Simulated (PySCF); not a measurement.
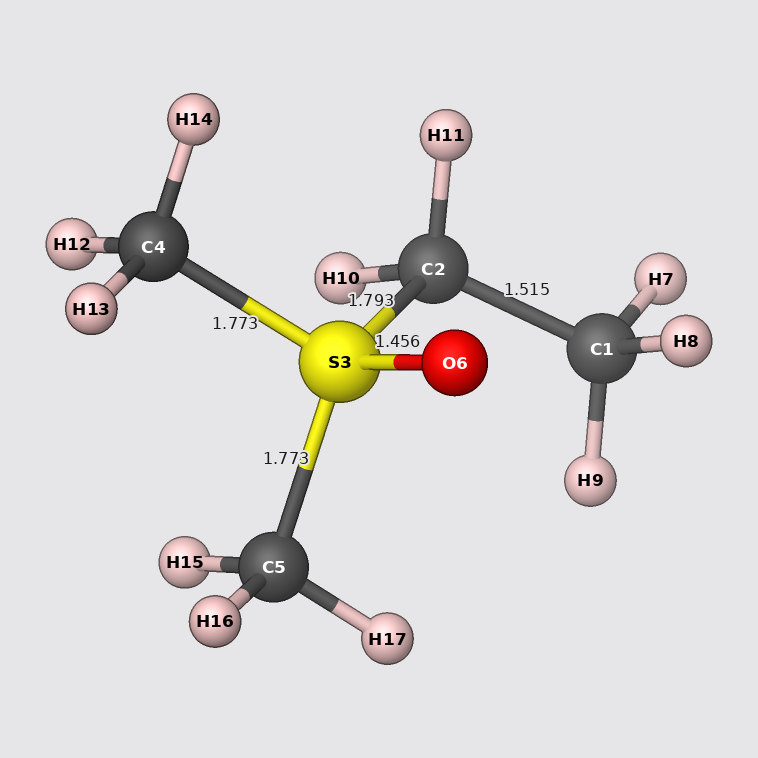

The numbers beside the sticks are distances in Å. Sticks don't show bond order. State: charge +1, singlet. The computed structure is the end point of a PBE0-D3(BJ)/def2-SVP optimisation. No frequency run is at hand to confirm it as a minimum.

> Assign a bond order to each marked bond.

C1–C2 single; C2–S3 single; S3–C4 single; S3–C5 single; S3–O6 double. This is one Lewis structure.

> Write the SMILES.

CC[S+](C)(C)=O

Run time: the PBE0-D3(BJ)/def2-SVP geometry optimisation behind this (17 atoms in its input) took 75 s (wall time) on one thread (processor not recorded).
